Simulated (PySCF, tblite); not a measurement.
**C₄H₁₀GeO₃: geometry, infrared bands and NMR shifts**

Wanted: the infrared bands and NMR shifts of C₄H₁₀GeO₃ (`C[C@@H]1OCO[C@@H]1[O][GeH3]`), by calculation.

Programs: tblite 0.8.0 and PySCF 2.14.0, with density-fitted response routines of our own. Each step states its level of theory. These are calculated values for one molecule in the gas phase, unless marked as measured. Atoms are numbered from 0 throughout.

### 1 The starting structure

18 atoms, charge 0, multiplicity 1; geometry from: force field or distance geometry start.

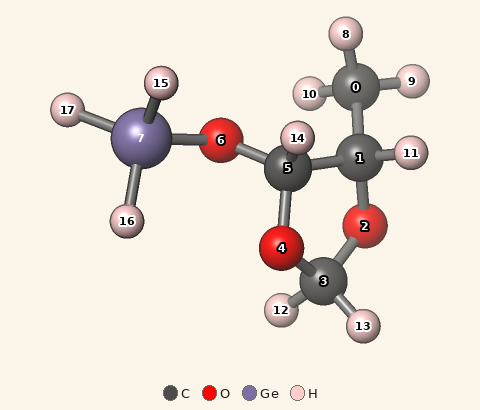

As it starts; carbon dark grey, oxygen red, germanium purple, hydrogen pink, atoms numbered.

### 2 Relaxing the molecule with GFN2-xTB

The job: settings as JSON, then the geometry in Å.

```
{"job": {"kind": "relax", "xc": "GFN2-xTB", "basis": "xTB"}, "charge": 0, "multiplicity": 1}
C     -1.513600     1.602200     0.264400
C     -1.091300     0.456100    -0.651700
O     -1.865900    -0.676100    -0.411800
C     -1.011800    -1.764000    -0.600600
O      0.327300    -1.362700    -0.741900
C      0.335900    -0.002800    -0.436400
O      0.741500     0.174200     0.905600
Ge     2.525400    -0.099900     1.026000
H     -0.830600     2.466000     0.140800
H     -2.553400     1.925300    -0.004600
H     -1.530500     1.288700     1.329000
H     -1.223500     0.764600    -1.700000
H     -1.091800    -2.438700     0.301500
H     -1.320800    -2.342600    -1.494200
H      0.997300     0.564600    -1.136900
H      3.264500     0.931400     0.154600
H      2.863600    -1.536600     0.549500
H      2.968700     0.056800     2.495200
```

Started as:

```console
OMP_NUM_THREADS=1 python probes_run.py task.json out
```

This one command runs all jobs of the session in turn.

The log of the run:

```text
step      E/eV     max force
  0    -756.60420    1.662
  1    -756.73525    0.821
  2    -756.79284    0.584
  3    -756.81767    0.365
  4    -756.83585    0.272
  5    -756.84195    0.258
  6    -756.84733    0.230
  7    -756.85279    0.193
  8    -756.85919    0.200
  9    -756.86451    0.166
 10    -756.86902    0.127
 11    -756.87307    0.167
 12    -756.87700    0.186
 13    -756.88060    0.157
 14    -756.88355    0.113
 15    -756.88590    0.124
 16    -756.88824    0.113
 17    -756.89105    0.167
 18    -756.89427    0.188
 19    -756.89766    0.142
 20    -756.90110    0.149
 21    -756.90484    0.177
 22    -756.90923    0.191
 23    -756.91410    0.201
 24    -756.91885    0.170
 25    -756.92317    0.132
 26    -756.92692    0.151
 27    -756.92998    0.131
 28    -756.93225    0.092
 29    -756.93383    0.081
 30    -756.93511    0.085
 31    -756.93644    0.121
 32    -756.93789    0.127
 33    -756.93926    0.098
 34    -756.94035    0.073
 35    -756.94117    0.073
 36    -756.94194    0.070
 37    -756.94286    0.078
 38    -756.94408    0.090
 39    -756.94550    0.088
 40    -756.94683    0.079
 41    -756.94784    0.080
 42    -756.94877    0.116
 43    -756.94993    0.083
 44    -756.95331    0.129
 45    -756.95618    0.153
 46    -756.96033    0.156
 47    -756.96358    0.118
 48    -756.96648    0.131
 49    -756.96881    0.145
 50    -756.97046    0.235
 51    -756.97358    0.177
 52    -756.97763    0.115
 53    -756.98174    0.150
 54    -756.98490    0.193
 55    -756.98832    0.147
 56    -756.99187    0.186
 57    -756.99602    0.215
 58    -757.00013    0.182
 59    -757.00678    0.146
 60    -757.00993    0.136
 61    -757.01469    0.153
 62    -757.01761    0.147
 63    -757.02015    0.128
 64    -757.02270    0.114
 65    -757.02553    0.102
 66    -757.02752    0.093
 67    -757.02915    0.092
 68    -757.03073    0.097
 69    -757.03268    0.112
 70    -757.03481    0.104
 71    -757.03659    0.113
 72    -757.03830    0.126
 73    -757.04023    0.118
 74    -757.04298    0.133
 75    -757.04603    0.145
 76    -757.04942    0.129
 77    -757.05223    0.131
 78    -757.05463    0.128
 79    -757.05669    0.137
 80    -757.05856    0.139
 81    -757.05992    0.097
 82    -757.06114    0.078
 83    -757.06232    0.076
 84    -757.06348    0.082
 85    -757.06455    0.093
 86    -757.06565    0.099
 87    -757.06700    0.097
 88    -757.06916    0.111
 89    -757.07257    0.154
 90    -757.07748    0.176
 91    -757.08358    0.204
 92    -757.09043    0.228
 93    -757.09791    0.231
 94    -757.10011    0.394
 95    -757.11214    0.334
 96    -757.11375    0.300
 97    -757.12276    0.163
 98    -757.12944    0.154
 99    -757.13300    0.122
100    -757.13684    0.126
101    -757.13983    0.132
102    -757.14304    0.126
103    -757.14582    0.164
104    -757.14751    0.083
105    -757.14873    0.076
106    -757.14976    0.064
107    -757.15105    0.069
108    -757.15196    0.080
109    -757.15258    0.078
110    -757.15324    0.057
111    -757.15385    0.054
112    -757.15457    0.073
113    -757.15541    0.081
114    -757.15614    0.056
115    -757.15659    0.043
116    -757.15685    0.039
117    -757.15711    0.040
118    -757.15748    0.050
119    -757.15796    0.067
120    -757.15857    0.074
121    -757.15932    0.069
122    -757.16021    0.057
123    -757.16098    0.050
124    -757.16148    0.046
125    -757.16174    0.038
126    -757.16190    0.032
127    -757.16207    0.029
128    -757.16219    0.026
129    -757.16226    0.019
130    -757.16230    0.016
131    -757.16233    0.014
132    -757.16236    0.010
```

The steps of the relaxation: (not every step is listed)

| step | energy from step 0 (eV) | largest force (eV/Å) |
| --- | --- | --- |
| 0 | 0.0000 | 1.6624 |
| 1 | -0.1310 | 0.8207 |
| 2 | -0.1886 | 0.5841 |
| 3 | -0.2135 | 0.3647 |
| 4 | -0.2317 | 0.2721 |
| 5 | -0.2378 | 0.2582 |
| 6 | -0.2431 | 0.2299 |
| 7 | -0.2486 | 0.1933 |
| 8 | -0.2550 | 0.2005 |
| 19 | -0.2935 | 0.1422 |
| 30 | -0.3309 | 0.0846 |
| 41 | -0.3436 | 0.0803 |
| 52 | -0.3734 | 0.1152 |
| 63 | -0.4159 | 0.1282 |
| 74 | -0.4388 | 0.1329 |
| 85 | -0.4604 | 0.0928 |
| 96 | -0.5095 | 0.3004 |
| 107 | -0.5469 | 0.0693 |
| 118 | -0.5533 | 0.0502 |
| 127 | -0.5579 | 0.0286 |
| 128 | -0.5580 | 0.0256 |
| 129 | -0.5581 | 0.0193 |
| 130 | -0.5581 | 0.0157 |
| 131 | -0.5581 | 0.0144 |
| 132 | -0.5582 | 0.0099 |

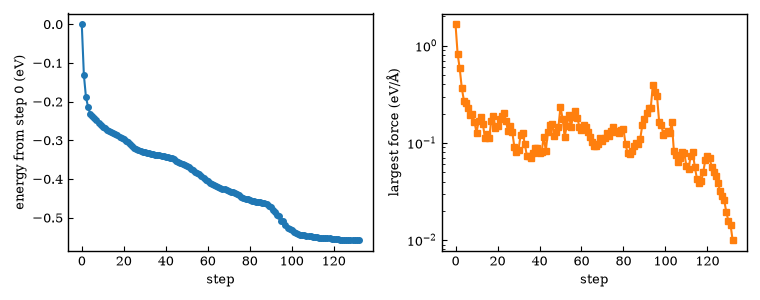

Energy and largest force along the relaxation.

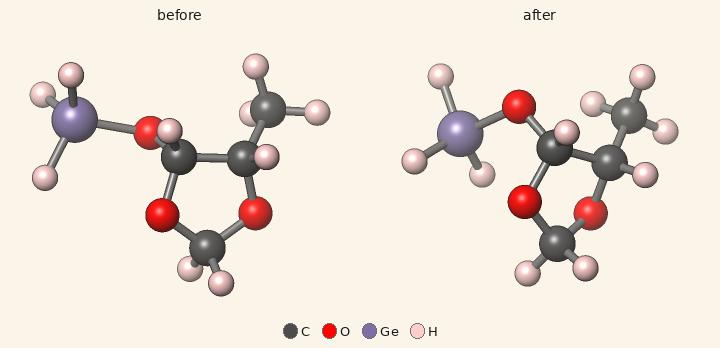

The geometry before (left) and after (right).

Distances of close pairs at the start and the end, largest changes first:

| bond | before (Å) | after (Å) | change (Å) |
| --- | --- | --- | --- |
| Ge7–H16 | 1.551 | 1.499 | -0.052 |
| Ge7–H17 | 1.543 | 1.494 | -0.049 |
| C5–O6 | 1.413 | 1.369 | -0.044 |
| Ge7–H15 | 1.539 | 1.496 | -0.043 |
| C1–C5 | 1.515 | 1.554 | +0.039 |
| C3–H12 | 1.129 | 1.092 | -0.037 |
| C0–H9 | 1.122 | 1.086 | -0.036 |
| O6–Ge7 | 1.809 | 1.779 | -0.030 |

The next job starts from the end point, and lists it.

### 3 Vibrational analysis with GFN2-xTB

The job: settings as JSON, then the geometry in Å.

```
{"job": {"kind": "ir", "xc": "GFN2-xTB", "basis": "xTB"}, "charge": 0, "multiplicity": 1}
C     -1.430685     1.472815     0.497393
C     -1.056642     0.404984    -0.506484
O     -1.234940    -0.890540     0.043338
C     -0.468498    -1.711704    -0.765097
O      0.714550    -1.005628    -1.064016
C      0.442781     0.375702    -0.913532
O      1.279298     0.913626     0.026848
Ge     1.998699    -0.224780     1.189766
H     -1.266166     2.453940     0.061561
H     -2.475698     1.361265     0.770393
H     -0.818000     1.370984     1.389700
H     -1.662056     0.495162    -1.423592
H     -0.222386    -2.632806    -0.232286
H     -0.997210    -1.945229    -1.710725
H      0.612500     0.892359    -1.869106
H      3.020004    -1.089334     0.520733
H      0.934944    -1.023808     1.879937
H      2.620747     0.789308     2.093512
```

The log of the run:

```text
mode    cm-1     km/mol
  1      57.8      1.53
  2      63.0      3.07
  3     146.0      7.21
  4     159.5      6.31
  5     197.5      1.38
  6     235.9     16.79
  7     270.7      4.68
  8     361.7     10.76
  9     435.3     32.24
 10     496.2     16.80
 11     556.1     63.34
 12     591.4     71.03
 13     647.8     81.49
 14     710.5     28.61
 15     756.4    181.02
 16     768.4     56.93
 17     814.4    164.36
 18     823.4    128.92
 19     863.5     24.28
 20     921.3      8.10
 21     987.5     51.27
 22    1003.9    126.84
 23    1029.5     92.47
 24    1077.8     17.66
 25    1086.7    116.82
 26    1123.0     84.11
 27    1145.7      8.28
 28    1168.5     67.42
 29    1202.6     38.12
 30    1236.2     29.03
 31    1282.0     15.35
 32    1309.1     18.12
 33    1318.7     38.58
 34    1327.4      2.54
 35    1394.2     13.91
 36    1460.6      4.35
 37    1474.0      5.75
 38    1478.9      1.33
 39    1963.0     58.64
 40    2035.2    461.72
 41    2073.7    432.55
 42    2784.6     96.06
 43    2842.7     63.39
 44    2876.2    100.46
 45    2978.3     19.87
 46    3038.6     15.17
 47    3051.9     13.46
 48    3055.6     17.04
```

Which atoms move in the most intense modes:

| cm⁻¹ | km/mol | atoms |
| --- | --- | --- |
| 756 | 181.0 | H16 34 %, H17 27 %, H15 27 % |
| 814 | 164.4 | H16 48 %, H17 42 % |
| 823 | 128.9 | H15 55 %, H17 23 %, H16 17 % |
| 1004 | 126.8 | O4 36 %, C3 28 %, C5 19 % |
| 1087 | 116.8 | C3 33 %, O2 33 %, H12 13 % |
| 2035 | 461.7 | H15 58 %, H16 38 % |
| 2074 | 432.6 | H17 81 %, H15 12 % |
| 2876 | 100.5 | H14 92 % |

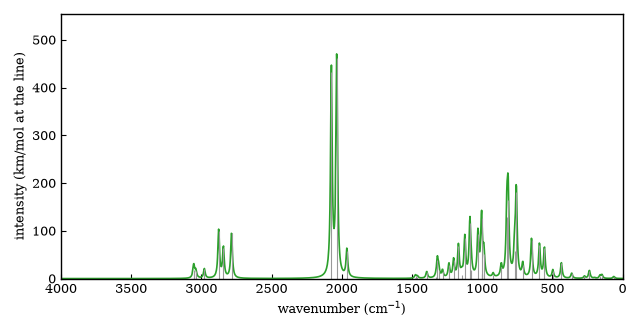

The infrared spectrum from these modes, unscaled. Lines are broadened to a width of 14 cm⁻¹ (Lorentzian).

### 4 Shielding tensors: PBE0/pcSseg-1

Settings changed since step 3:

```diff
@@ -1,2 +1,2 @@
-{"job": {"kind": "ir", "xc": "GFN2-xTB", "basis": "xTB"}, "charge": 0, "multiplicity": 1}
+{"job": {"kind": "nmr", "xc": "PBE0", "basis": "pcSseg-1"}, "charge": 0, "multiplicity": 1}
 C     -1.430685     1.472815     0.497393
```

Level: GIAO PBE0/pcSseg-1 NMR shielding, non-relativistic, gas phase.

The log of the run:

```text
coarse grid: 68400 points
cycle   1  E = -2459.9538641498  dE =  6.623e-01  |g| = 1.292e+00  |ddm| = 3.835e+00
cycle   2  E = -2459.6979343592  dE =  2.559e-01  |g| = 1.736e+00  |ddm| = 1.884e+00
cycle   3  E = -2460.1510216792  dE = -4.531e-01  |g| = 2.369e-01  |ddm| = 1.343e+00
cycle   4  E = -2460.1594837901  dE = -8.462e-03  |g| = 8.848e-02  |ddm| = 2.079e-01
cycle   5  E = -2460.1605659807  dE = -1.082e-03  |g| = 2.400e-02  |ddm| = 6.885e-02
cycle   6  E = -2460.1606563061  dE = -9.033e-05  |g| = 5.889e-03  |ddm| = 1.837e-02
cycle   7  E = -2460.1606613329  dE = -5.027e-06  |g| = 7.258e-04  |ddm| = 4.364e-03
final grid: 145216 points
cycle   8  E = -2460.1607182687  dE =  2.896e-08  |g| = 1.014e-03  |ddm| = 2.302e-03
cycle   9  E = -2460.1607179976  dE =  2.710e-07  |g| = 1.602e-03  |ddm| = 1.965e-03
cycle  10  E = -2460.1607184570  dE = -4.594e-07  |g| = 8.550e-05  |ddm| = 1.185e-03
cycle  11  E = -2460.1607184584  dE = -1.369e-09  |g| = 1.516e-05  |ddm| = 6.869e-05
cycle  12  E = -2460.1607184584  dE = -5.002e-11  |g| = 2.514e-06  |ddm| = 1.294e-05
converged SCF energy = -2460.1607184584

GIAO shielding tensors (ppm)
atom      isotropic    diamagn.    paramagn.     s11        s22        s33       span
  0 C      171.102     246.037     -74.934    162.884    167.326    183.097     20.214
  1 C      103.827     250.865    -147.038     76.969     94.914    139.596     62.627
  2 O      231.357     399.326    -167.968    163.912    250.762    279.399    115.487
  3 C       88.782     242.614    -153.831     53.501     95.483    117.362     63.861
  4 O      194.594     402.038    -207.444    114.407    200.199    269.177    154.770
  5 C       85.410     246.198    -160.788     60.961     87.748    107.520     46.559
  6 O      279.015     403.640    -124.625    193.966    277.663    365.417    171.451
  7 Ge    1432.076    2756.771   -1324.694   1294.828   1376.629   1624.772    329.944
  8 H       30.650      29.184       1.466     26.303     27.756     37.892     11.589
  9 H       30.183      28.528       1.655     25.706     27.561     37.282     11.576
 10 H       30.266      30.736      -0.471     25.043     31.367     34.387      9.343
 11 H       28.152      32.213      -4.061     25.229     25.573     33.654      8.425
 12 H       26.280      29.313      -3.033     22.499     24.709     31.633      9.133
 13 H       26.631      28.592      -1.961     21.076     24.889     33.928     12.852
 14 H       26.273      31.007      -4.734     22.157     24.703     31.957      9.800
 15 H       26.764      29.220      -2.455     19.644     22.631     38.018     18.375
 16 H       26.956      30.165      -3.209     19.364     25.366     36.137     16.773
 17 H       27.270      29.131      -1.861     20.439     22.540     38.832     18.393
```

Wall time 94 s (1 thread of Arm Neoverse N1, shared host); peak memory 1.1 GiB.

The references, computed at this level on geometries of the same kind, shield at (ppm): 1H TMS 31.72, 13C TMS 186.9, 17O H2O 336.1, 73Ge GeMe4 1331. Their shielding less the atom's gives the shift. The references are single molecules in the gas phase, so shifts against H2O, NH3, PH3, H3PO4 or CFCl3 are not on the usual liquid scales and can be off by tens of ppm. Atoms listed in one row are averaged.

| atoms | environment | σ (ppm) | δ (ppm) |
| --- | --- | --- | --- |
| C5 | sp3 carbon bearing two oxygens | 85.4 | 101.5 |
| C3 | sp3 carbon bearing two oxygens | 88.8 | 98.1 |
| C1 | sp3 CH bonded to O | 103.8 | 83.1 |
| C0 | methyl carbon | 171.1 | 15.8 |
| H14 | hydrogen on an sp3 carbon bearing two oxygens | 26.27 | 5.44 |
| H12 | hydrogen on an sp3 carbon bearing two oxygens | 26.28 | 5.44 |
| H13 | hydrogen on an sp3 carbon bearing two oxygens | 26.63 | 5.09 |
| H15, H16, H17 | hydrogen on a germanium bonded to O | 27.00 | 4.72 |
| H11 | hydrogen on an sp3 CH bonded to O | 28.15 | 3.56 |
| H8, H9, H10 | hydrogen on a methyl carbon | 30.37 | 1.35 |
| O4 | ether oxygen | 194.6 | 141.5 |
| O2 | ether oxygen | 231.4 | 104.7 |
| O6 | oxygen bonded to C, Ge | 279.0 | 57.1 |
| Ge7 | germanium bonded to O, 3 H | 1432 | -101 |

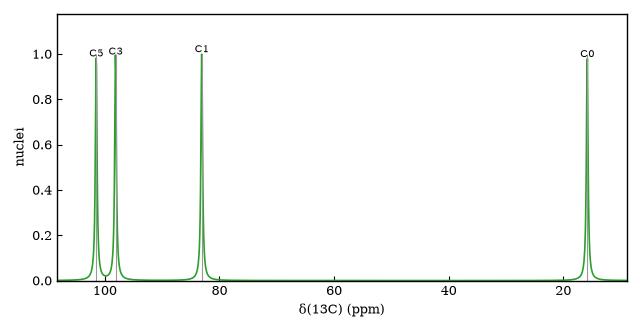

13C lines at the computed shifts, without couplings. Lines are broadened to a width of 0.34 ppm (Lorentzian).

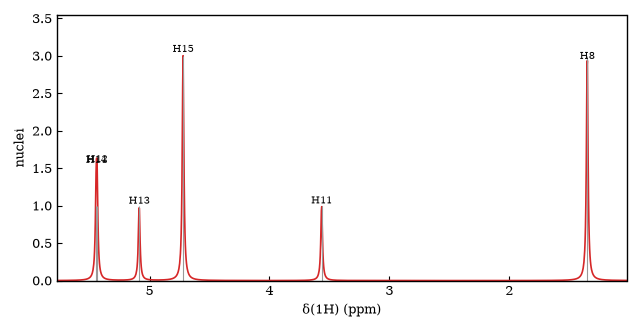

1H lines at the computed shifts, without couplings. Lines are broadened to a width of 0.02 ppm (Lorentzian).

Charges from the same density, by scheme (e):

| atoms | Mulliken | IAO | Hirshfeld | ESP fit |
| --- | --- | --- | --- | --- |
| C0 | -0.17 | -0.42 | -0.12 | -0.65 |
| C1 | -0.09 | 0.06 | 0.03 | 0.23 |
| O2 | -0.48 | -0.40 | -0.14 | -0.32 |
| C3 | 0.32 | 0.13 | 0.07 | 0.01 |
| O4 | -0.54 | -0.41 | -0.14 | -0.37 |
| C5 | 0.42 | 0.25 | 0.09 | 0.37 |
| O6 | -0.70 | -0.61 | -0.24 | -0.45 |
| Ge7 | 0.47 | 0.71 | 0.36 | 0.43 |

Mulliken charges:

C0 -0.17; C1 -0.09; O2 -0.48; C3 0.32; O4 -0.54; C5 0.42; O6 -0.70; Ge7 0.47; H8 0.12; H9 0.13; H10 0.13; H11 0.10; H12 0.13; H13 0.10; H14 0.11; H15 -0.01; H16 -0.01; H17 -0.03

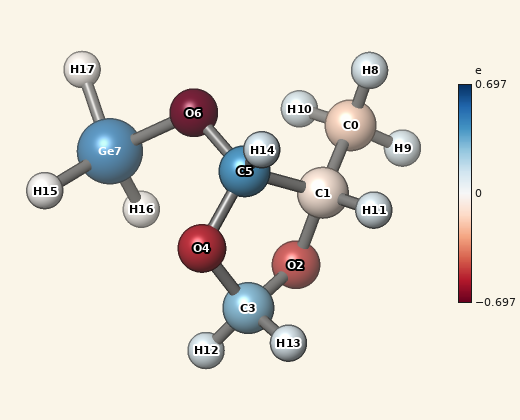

Mulliken charges, as colours on the atoms.

Mayer bond orders: C0–C1 1.07, C1–O2 0.87, O2–C3 0.98, C3–O4 0.92, O4–C5 0.91, C5–O6 0.98, O6–Ge7 0.76, C5–C1 0.96.

Ring of atoms C1, O2, C3, O4, C5: NICS(0) -9.8, NICS(1) -4.0, NICS(1)zz -9.0 ppm (means of both faces).

The fields below are evaluated on a grid from the run's orbitals.

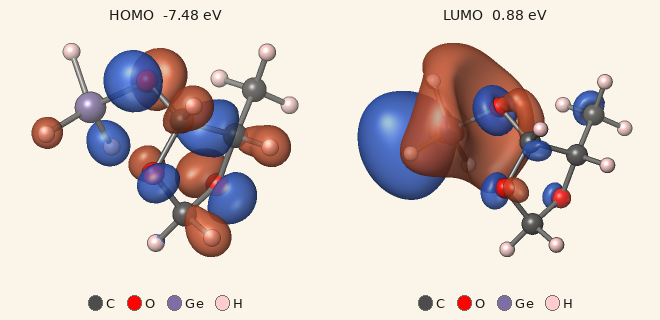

PBE0/pcSseg-1 orbitals near the gap, drawn at the value that encloses 70 % of each; the two colours are the two signs.

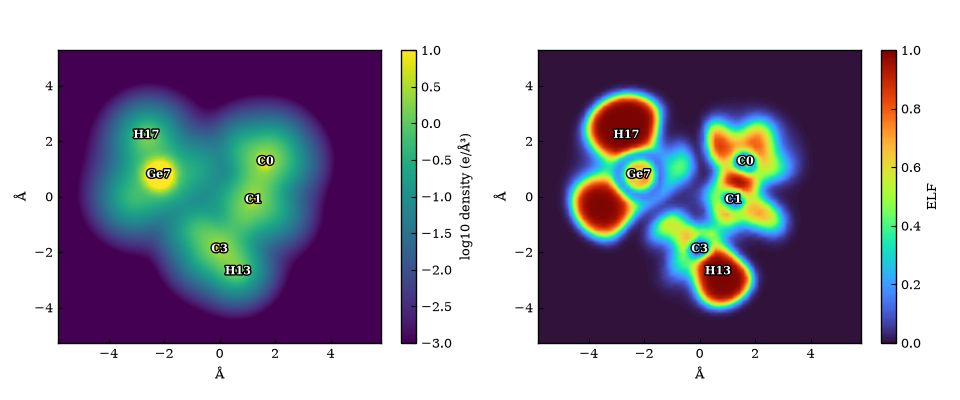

Density (left) and ELF (right) in a plane through or near 6 of the atoms.

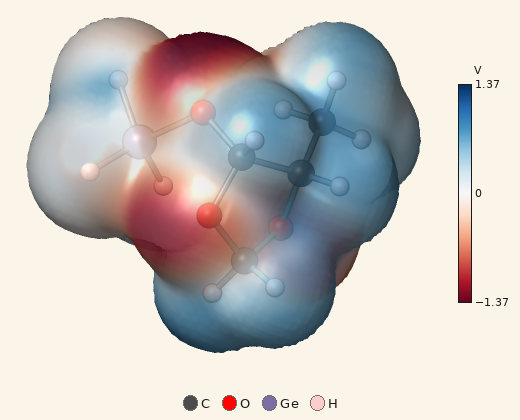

Electrostatic potential on the surface of density 0.002 e/bohr³; red is low, blue high. It runs from -1.37 V near O6 to 1.04 V near H16.

### 5 Summary of results

| quantity | value |
| --- | --- |
| strongest single infrared mode (GFN2-xTB) | 2035 cm⁻¹, 462 km/mol |
| zero-point energy (GFN2-xTB) | 83.9 kcal/mol |
| 13C shifts against TMS (PBE0/pcSseg-1) | 101.5, 98.1, 83.1, 15.8 ppm |
| 1H shifts against TMS (PBE0/pcSseg-1, means over atoms taken as alike) | 5.44, 5.44, 5.09, 4.72, 3.56, 1.35 ppm |
| 17O shifts against H2O (PBE0/pcSseg-1) | 141.5, 104.7, 57.1 ppm |
| 73Ge shifts against GeMe4 (PBE0/pcSseg-1) | -101 ppm |
| surface potential, least and greatest | -1.37 V and 1.04 V |

**Reading.** Relaxing lowered the energy by 0.558 eV in 132 steps; the close pair that moved most is Ge7–H16, from 1.551 to 1.499 Å. All 48 modes are real, so the xTB geometry is a minimum. The strongest single mode, at 2035 cm⁻¹, moves mainly H15 and H16. Unscaled tight-binding wavenumbers are off by several per cent, some by more. Its intensities can rank the bands wrongly. At PBE0/pcSseg-1: Shielding is most anisotropic at Ge7 (span 330 ppm, paramagnetic term -1325 ppm). Spin-orbit coupling is left out, which matters for shieldings and couplings at and beside the heavy atoms.
